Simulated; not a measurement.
System: CoPb, space group R-3m (No. 166) (cell built by us, not taken from a database).

The given structure:
```xyz
2
Lattice="1.4930 1.4930 3.8562 1.4930 3.8562 1.4930 3.8562 1.4930 1.4930" Properties=species:S:1:pos:R:3 pbc="T T T"
Co    0.0000    0.0000    0.0000
Pb    3.4211    3.4211    3.4211
```

One of the inputs:
```
crystal:
  lattice:
    - [1.4929751581, 1.4929751581, 3.8562438859]
    - [1.4929751581, 3.8562438859, 1.4929751581]
    - [3.8562438859, 1.4929751581, 1.4929751581]
  atoms:
    - { symbol: Co, position: [0.0, 0.0, 0.0], spin: 2.0 }
    - { symbol: Pb, position: [0.5, 0.5, 0.5] }
basis:
  ecutwfc: 420
kpoints:
  mp_grid: { grid: [18, 18, 18] }
hamiltonian:
  xc: pbe
scf:
  occupations: { method: gaussian, width: 0.1 }
  lower_state_search: "off"
output:
  forces: true
  stress: true
  eigenvalues: true
  populations: true
magnetization:
  spin_polarized: true
relax:
  adjacent_minimum: "off"
  f_tol: 0.01
  max_steps: 60
  cell: { stress_tol: 0.05 }
```

Run as:
```bash
dft run input.yaml --threads 1 --pin off --max-ram 2560MiB --backend cpu --events-out ev --progress --plain --runs-dir out
```

Method: several magnetic starts of one crystal ranked with cell and atoms relaxed in each order, signs over the magnetic atoms (u up, d down); plane-wave DFT of a periodic cell. Level: PBE.

cell charge 0 e; exact exchange fraction 0; potentials PAW default; wave cutoff 420 eV; k mesh 18x18x18; occupation rule Gaussian; occupation width 0.1 eV.

Predict the energy above the lowest of each magnetic start. The cases: non-magnetic; ferromagnetic.

Among these starts the lowest is ferromagnetic; non-magnetic is 19.89 meV/atom higher. The largest site moment, in μB, is 0.000 for non-magnetic and 1.288 for ferromagnetic. The final order is non-magnetic for non-magnetic and ferromagnetic for ferromagnetic.

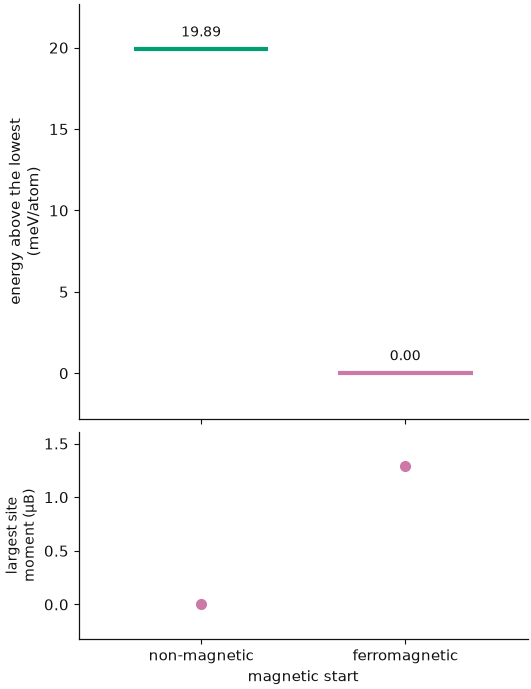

Of two timed runs behind this (PBE cell relaxation; inputs of 2 atoms), the shorter took 4.7 min of wall time and the longer 4.8 min, on one thread of Arm Neoverse N1. The hosts were shared, so the times are rough. The program was a development build.
